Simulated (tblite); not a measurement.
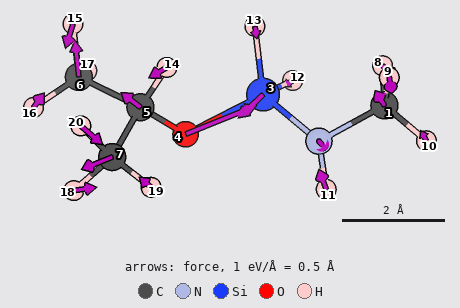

Starting geometry of C₄H₁₃NOSi with the computed forces as purple arrows. A ball-and-stick model, seen from a free direction.

Theory: GFN2-xTB geometry optimisation, gas phase (tblite). 

### What follows when this structure is relaxed?

It isn't relaxed: the largest force vector, on the O atom, is 3.10 eV/Å. The final displacements have little in common with the starting forces (cosine between the two patterns 0.29). Over 168 geometry steps the energy falls by 29.3 kcal/mol. An H atom moves most after the best rigid fit: 1.09 Å. Largest moves by element: H 1.09 Å, N 0.40 Å, O 0.39 Å, Si 0.35 Å, C 0.23 Å. Near-neighbour distances that change, for instance: O–Si 1.737 → 1.614 Å, C–H 1.128 → 1.086 Å, N–Si 1.759 → 1.723 Å, C–N 1.477 → 1.443 Å. Bond angles that change, for instance: Si–O–C 108.1° → 130.3°, C–N–Si 107.1° → 122.6°, O–Si–H 108.4° → 98.1°. Among other motions, groups turn about C–C by about 50°, O–Si by about 30°.

Timing: the GFN2-xTB geometry optimisation behind this (20 atoms in its input) needed 2.1 s of wall time on one thread of Arm Neoverse N1, with a peak memory of 0.18 GiB. The host was shared with other jobs.
